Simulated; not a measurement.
**Run report: CH5NSi, geometry relaxation (part 1 of 2)**

CH5NSi, SMILES C[Si]N, computed with B3LYP/6-31G*, RKS.

The geometry comes from this level: PBE0-D4/def2-TZVP. Figures and captions count atoms from 1; the log counts them from 0 in places.

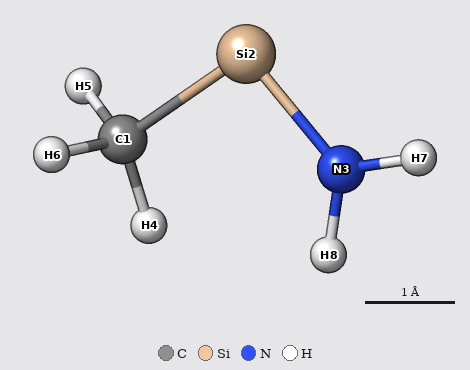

The input geometry (ball-and-stick view, seen at a tilt; atoms are numbered from 1 in the order of the input). Bond lengths as drawn: C–H 1.09 to 1.10 Å, C–Si 1.90 Å, H–N 1.01 Å and N–Si 1.71 Å.

**The input**
```yaml
crystal:
  periodic: [false, false, false]
  atoms:
    - {symbol: C, position_ang: [-0.660000, 0.824700, -0.552100]}
    - {symbol: Si, position_ang: [0.963800, 0.653800, 0.427700]}
    - {symbol: N, position_ang: [0.932200, -1.034400, 0.690700]}
    - {symbol: H, position_ang: [-1.026400, -0.101800, -1.004300]}
    - {symbol: H, position_ang: [-0.562500, 1.583400, -1.334100]}
    - {symbol: H, position_ang: [-1.431400, 1.195000, 0.135900]}
    - {symbol: H, position_ang: [1.651200, -1.501900, 1.220100]}
    - {symbol: H, position_ang: [0.225200, -1.675700, 0.360300]}
basis:
  gaussian: {orbitals: "6-31G*"}
hamiltonian: {xc: {name: B3LYP}}
relax: {f_tol: 0.002}
output: {orbitals: {seedname: orbitals}}
```

Run on 1 thread of Arm Neoverse V2, 24 GiB of memory available, shared host.

Launch command:
```bash
dft run run.yaml --threads 1 --pin off --max-ram 3480MiB --events-out events.jsonl --progress --plain --runs-dir runs
```

**What the program printed**
```
The last accepted step is kept in runs//last_step.txt (removed where the run ends without a failure and the disk answers)
Functional definition: B3LYP
  name "B3LYP"
  parameter a0 = 0.2
  parameter ax = 0.72
  parameter ac = 0.81
  exchange = (1 - a0 - ax)*slater_x + ax*b88_x + a0*exact_x
  correlation = (1 - ac)*vwn_rpa_c + ac*lyp_c
667 factors; integrals over basis functions are off by at most 3.6e-4 eV
mean field evaluation 1: about -10476.1246 eV, gradient 6.8e1 eV
mean field evaluation 2: about -10455.7443 eV, gradient 1.1e2 eV
mean field evaluation 4: about -10485.9177 eV, gradient 6.9e0 eV
mean field evaluation 8: about -10486.0295 eV, gradient 3.5e-2 eV
mean field -10486.02947324 eV, -385.3544754554 hartree, gradient 2.1e-5 eV, S^2 0.000000; 0 other end points of the search recorded, 0 dependent functions left out
the calculation of the forces begins
reference -10486.02966321 eV, -385.3544824369 hartree; 16, 16 occupied and 43, 43 virtual orbitals, 667 factors
relax step   1: F+E_penalty+E_count = -10486.02947324 eV  Δ(F+E_penalty+E_count) = +0.000e0 eV  max|allowed force component| = 4.835e-1 eV/Å  Δτ_max = 0.0000 Å  (24 SCF iters, accepted)
these checks for a lower state are left out or cut short: starts, cluster_reference, orbital_swaps, neighbouring_geometries, increment
667 factors; integrals over basis functions are off by at most 3.6e-4 eV
mean field evaluation 16: about -10486.0398 eV, gradient 8.7e-1 eV
mean field -10486.03957562 eV, -385.3548467112 hartree, gradient 8.6e-5 eV, S^2 0.000000; 0 other end points of the search recorded, 0 dependent functions left out
[... from here on the field's lines of each further geometry are left out, up to the last ...]
relax step   2: F+E_penalty+E_count = -10486.03957562 eV  Δ(F+E_penalty+E_count) = -1.010e-2 eV  max|allowed force component| = 2.605e-1 eV/Å  Δτ_max = 0.0241 Å  (23 SCF iters, accepted)
relax step   3: F+E_penalty+E_count = -10486.04129390 eV  Δ(F+E_penalty+E_count) = -1.718e-3 eV  max|allowed force component| = 6.651e-2 eV/Å  Δτ_max = 0.0348 Å  (24 SCF iters, accepted)
relax step   4: F+E_penalty+E_count = -10486.04219204 eV  Δ(F+E_penalty+E_count) = -8.981e-4 eV  max|allowed force component| = 5.129e-2 eV/Å  Δτ_max = 0.0404 Å  (23 SCF iters, accepted)
relax step   5: F+E_penalty+E_count = -10486.04250121 eV  Δ(F+E_penalty+E_count) = -3.092e-4 eV  max|allowed force component| = 1.694e-2 eV/Å  Δτ_max = 0.0082 Å  (22 SCF iters, accepted)
relax step   6: F+E_penalty+E_count = -10486.04266974 eV  Δ(F+E_penalty+E_count) = -1.685e-4 eV  max|allowed force component| = 2.000e-2 eV/Å  Δτ_max = 0.0145 Å  (24 SCF iters, accepted)
relax step   7: F+E_penalty+E_count = -10486.04284111 eV  Δ(F+E_penalty+E_count) = -1.714e-4 eV  max|allowed force component| = 2.103e-2 eV/Å  Δτ_max = 0.0208 Å  (24 SCF iters, accepted)
relax step   8: F+E_penalty+E_count = -10486.04304068 eV  Δ(F+E_penalty+E_count) = -1.996e-4 eV  max|allowed force component| = 3.111e-2 eV/Å  Δτ_max = 0.0368 Å  (23 SCF iters, accepted)
relax step   9: F+E_penalty+E_count = -10486.04320825 eV  Δ(F+E_penalty+E_count) = -1.676e-4 eV  max|allowed force component| = 2.946e-2 eV/Å  Δτ_max = 0.0124 Å  (24 SCF iters, accepted)
relax step  10: F+E_penalty+E_count = -10486.04352162 eV  Δ(F+E_penalty+E_count) = -3.134e-4 eV  max|allowed force component| = 3.977e-2 eV/Å  Δτ_max = 0.0458 Å  (23 SCF iters, accepted)
relax step  11: F+E_penalty+E_count = -10486.04201780 eV  Δ(F+E_penalty+E_count) = +1.504e-3 eV  max|allowed force component| = 9.385e-2 eV/Å  Δτ_max = 0.0453 Å  (23 SCF iters, rejected (line search))
relax step  12: F+E_penalty+E_count = -10486.04374344 eV  Δ(F+E_penalty+E_count) = -2.218e-4 eV  max|allowed force component| = 2.845e-2 eV/Å  Δτ_max = 0.0109 Å  (25 SCF iters, accepted)
relax step  13: F+E_penalty+E_count = -10486.04378535 eV  Δ(F+E_penalty+E_count) = -4.191e-5 eV  max|allowed force component| = 1.168e-2 eV/Å  Δτ_max = 0.0089 Å  (23 SCF iters, accepted)
relax step  14: F+E_penalty+E_count = -10486.04382661 eV  Δ(F+E_penalty+E_count) = -4.127e-5 eV  max|allowed force component| = 1.447e-2 eV/Å  Δτ_max = 0.0163 Å  (24 SCF iters, accepted)
relax step  15: F+E_penalty+E_count = -10486.04383114 eV  Δ(F+E_penalty+E_count) = -4.521e-6 eV  max|allowed force component| = 2.311e-2 eV/Å  Δτ_max = 0.0240 Å  (24 SCF iters, accepted)
relax step  16: F+E_penalty+E_count = -10486.04386340 eV  Δ(F+E_penalty+E_count) = -3.227e-5 eV  max|allowed force component| = 8.861e-3 eV/Å  Δτ_max = 0.0052 Å  (22 SCF iters, accepted)
relax step  17: F+E_penalty+E_count = -10486.04387295 eV  Δ(F+E_penalty+E_count) = -9.546e-6 eV  max|allowed force component| = 3.846e-3 eV/Å  Δτ_max = 0.0026 Å  (18 SCF iters, accepted)
relax step  18: F+E_penalty+E_count = -10486.04387881 eV  Δ(F+E_penalty+E_count) = -5.866e-6 eV  max|allowed force component| = 4.606e-3 eV/Å  Δτ_max = 0.0073 Å  (22 SCF iters, accepted)
relax step  19: F+E_penalty+E_count = -10486.04388359 eV  Δ(F+E_penalty+E_count) = -4.775e-6 eV  max|allowed force component| = 4.913e-3 eV/Å  Δτ_max = 0.0070 Å  (22 SCF iters, accepted)
relax step  20: F+E_penalty+E_count = -10486.04388429 eV  Δ(F+E_penalty+E_count) = -6.972e-7 eV  max|allowed force component| = 2.793e-3 eV/Å  Δτ_max = 0.0005 Å  (17 SCF iters, accepted)
the calculation of the forces begins
reference -10486.04407582 eV, -385.3550120905 hartree; 16, 16 occupied and 43, 43 virtual orbitals, 667 factors
relax step  21: F+E_penalty+E_count = -10486.04388523 eV  Δ(F+E_penalty+E_count) = -9.453e-7 eV  max|allowed force component| = 3.983e-4 eV/Å  Δτ_max = 0.0006 Å  (17 SCF iters, accepted)
667 factors; integrals over basis functions are off by at most 3.7e-4 eV
mean field evaluation 128: about -10486.0439 eV, gradient 8.9e-3 eV
```

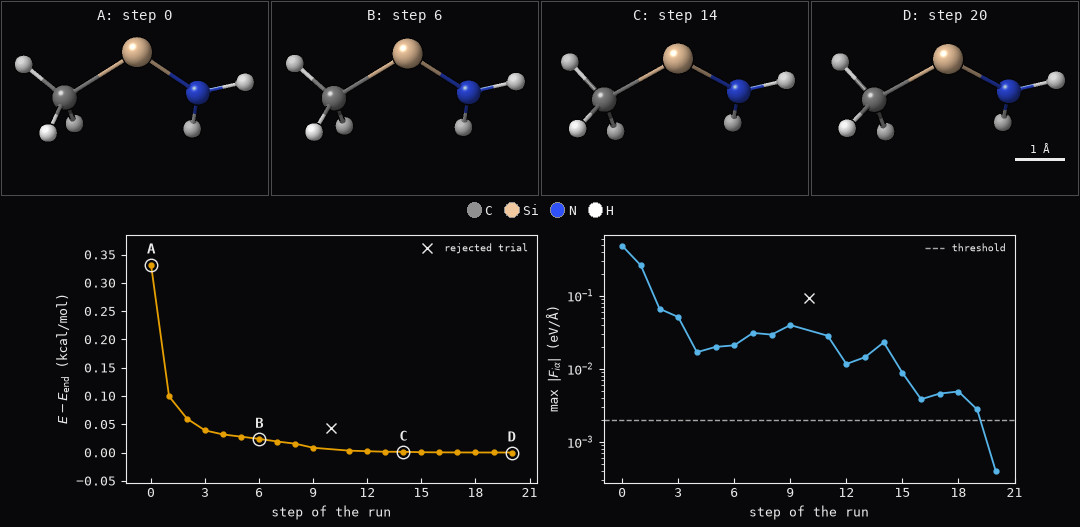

Frames of the relaxation (ball-and-stick view, seen at a tilt) above the curves, on which the letters mark them (the first geometry is step 0 here and step 1 in the log).

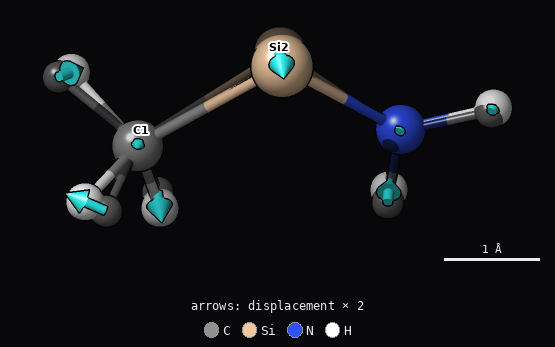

Start (faint) and end (solid) with the displacements as teal arrows, magnified 2 times (ball-and-stick view, seen at a tilt). The two geometries are laid on each other by the best rigid fit. After 20 geometry steps the energy has fallen by 0.33 kcal/mol. The largest force component goes from 0.48 to 0.0004 eV/Å. The line search rejected the trial step at point 10 (counted from 0) and went back. H6 moves most after the best rigid fit: 0.25 Å. Largest moves by element: H 0.25 Å, Si 0.21 Å, C 0.06 Å, N 0.04 Å. Distances before and after: C1–Si2 1.904 → 1.929 Å, Si2–N3 1.709 → 1.727 Å, N3–H8 1.010 → 1.016 Å, N3–H7 1.008 → 1.014 Å. (Atoms are counted from 1 in the order of the input.)

```
mean field -10486.04388523 eV, -385.3550050864 hartree, gradient 2.1e-5 eV, S^2 0.000000; 1 other end points of the search recorded, 0 dependent functions left out
the calculation of the forces begins
reference -10486.04407582 eV, -385.3550120905 hartree; 16, 16 occupied and 43, 43 virtual orbitals, 667 factors
Total energy: -10486.04407582 eV, -385.3550120905 hartree
Atom 0 at    -0.700694     0.834880    -0.509052 Å, force     0.000398     0.000100     0.000238 eV/Å
Atom 1 at     0.863862     0.671870     0.607480 Å, force    -0.000162    -0.000095    -0.000088 eV/Å
Atom 2 at     0.966071    -1.050803     0.666778 Å, force     0.000086     0.000008     0.000036 eV/Å
Atom 3 at    -1.148508    -0.113130    -0.834814 Å, force    -0.000094    -0.000224    -0.000054 eV/Å
Atom 4 at    -0.452973     1.420769    -1.405616 Å, force    -0.000128     0.000090     0.000021 eV/Å
Atom 5 at    -1.471923     1.412075     0.020549 Å, force     0.000055     0.000037    -0.000077 eV/Å
Atom 6 at     1.697701    -1.523588     1.185554 Å, force    -0.000147     0.000174    -0.000069 eV/Å
Atom 7 at     0.338564    -1.708972     0.213321 Å, force    -0.000009    -0.000089    -0.000007 eV/Å
Dipole moment:    -0.127522    -0.426737    -0.094550 e Å
```

**Trajectory as extended XYZ (Å, eV, eV/Å), 21 frames, from step=1 to step=21**
```
8
Properties=species:S:1:pos:R:3:forces:R:3 step=1 energy=-10486.02947
C    -0.6600    0.8247   -0.5521   -0.1483   0.0439  -0.0552
Si    0.9638    0.6538    0.4277    0.3560   0.4835   0.1170
N     0.9322   -1.0344    0.6907   -0.0103  -0.1801   0.0190
H    -1.0264   -0.1018   -1.0043   -0.0768  -0.0838  -0.0724
H    -0.5625    1.5834   -1.3341   -0.0164   0.0566  -0.0959
H    -1.4314    1.1950    0.1359   -0.1082   0.0316   0.0276
H     1.6512   -1.5019    1.2201    0.1791  -0.1407   0.1386
H     0.2252   -1.6757    0.3603   -0.1752  -0.2111  -0.0786
8
Properties=species:S:1:pos:R:3:forces:R:3 step=2 energy=-10486.03958
C    -0.6658    0.8312   -0.5513   -0.1161   0.0095  -0.0507
Si    0.9685    0.6556    0.4360    0.1657   0.2605   0.0723
N     0.9406   -1.0423    0.6945   -0.0339  -0.1650  -0.0018
H    -1.0428   -0.0955   -1.0010   -0.0193  -0.0331  -0.0192
H    -0.5638    1.5819   -1.3437    0.0093   0.0183  -0.0332
H    -1.4433    1.2139    0.1268   -0.0183   0.0059   0.0104
H     1.6595   -1.5109    1.2314    0.0468  -0.0383   0.0223
H     0.2392   -1.6908    0.3515   -0.0342  -0.0578  -0.0001
8
Properties=species:S:1:pos:R:3:forces:R:3 step=3 energy=-10486.04129
C    -0.6690    0.8338   -0.5503   -0.0665   0.0160   0.0179
Si    0.9666    0.6659    0.4597    0.0025  -0.0282  -0.0405
N     0.9427   -1.0450    0.6963    0.0128  -0.0441   0.0093
H    -1.0412   -0.0972   -1.0000    0.0273   0.0114   0.0218
H    -0.5556    1.5775   -1.3502    0.0115  -0.0092   0.0173
H    -1.4581    1.2218    0.1131    0.0151   0.0019  -0.0196
H     1.6793   -1.5230    1.2054   -0.0595   0.0265   0.0016
H     0.2274   -1.6907    0.3702    0.0568   0.0257  -0.0078
8
Properties=species:S:1:pos:R:3:forces:R:3 step=4 energy=-10486.04219
C    -0.6727    0.8352   -0.5466   -0.0130   0.0036  -0.0184
Si    0.9676    0.6655    0.4579   -0.0393  -0.0420   0.0073
N     0.9469   -1.0470    0.6906    0.0080  -0.0218   0.0149
H    -1.0529   -0.0992   -0.9822    0.0154   0.0157   0.0155
H    -0.5549    1.5673   -1.3567   -0.0009  -0.0103   0.0123
H    -1.4560    1.2387    0.1143    0.0300  -0.0054  -0.0110
H     1.6652   -1.5200    1.2302   -0.0394   0.0243  -0.0513
H     0.2489   -1.6974    0.3367    0.0389   0.0359   0.0308
8
Properties=species:S:1:pos:R:3:forces:R:3 step=5 energy=-10486.04250
C    -0.6722    0.8349   -0.5475   -0.0146   0.0009  -0.0068
Si    0.9653    0.6646    0.4582   -0.0053  -0.0071   0.0080
N     0.9447   -1.0464    0.6933    0.0061  -0.0117  -0.0008
H    -1.0497   -0.0991   -0.9851    0.0042   0.0056   0.0073
H    -0.5541    1.5690   -1.3551    0.0015  -0.0043   0.0031
H    -1.4558    1.2359    0.1138    0.0112  -0.0006  -0.0061
H     1.6687   -1.5199    1.2228   -0.0169   0.0090  -0.0149
H     0.2452   -1.6960    0.3438    0.0139   0.0081   0.0103
```

Time and hardware: the run behind this (8 atoms in its input) took 40 s (wall time) on one thread of Arm Neoverse V2. The machine was shared, and the program was a development build.
